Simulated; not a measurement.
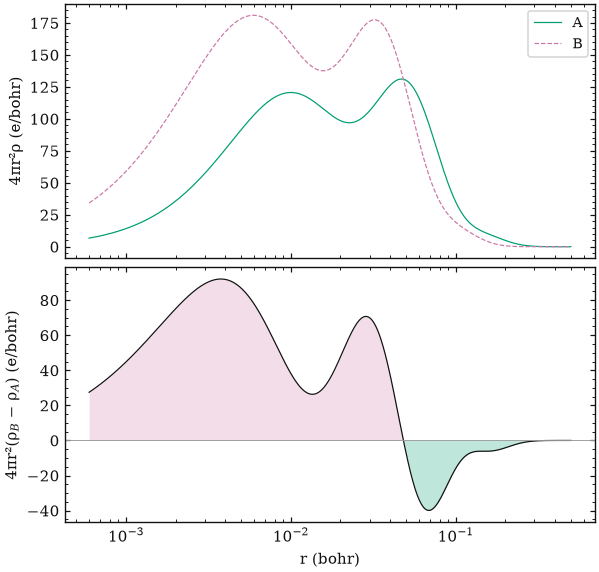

Two nuclei with the same 11 electrons, [Ne] 3s1, were computed: Hs⁹⁷⁺; Po⁷³⁺. All numbers are computed, not measured: Dirac Kohn-Sham, PBEsol, spin-unpolarised, spherical densities, point nucleus (the in-house radial solver).

The plot shows both radial densities and the radial density of run B less that of run A; on the logarithmic r axis, areas aren't charges.

### Assign A and B and describe the change of the density.

A is Po⁷³⁺; B is Hs⁹⁷⁺. B holds 2.3 electrons more than A where the difference is positive (most at r = 0.0038 bohr) and 2.3 electrons fewer where it is negative (most at r = 0.069 bohr), with no net change. The larger nuclear charge draws every shell in.

Timing: of two timed runs behind this, the shorter needed 0.04 s of wall time and the longer 0.05 s, on one thread (processor not recorded).
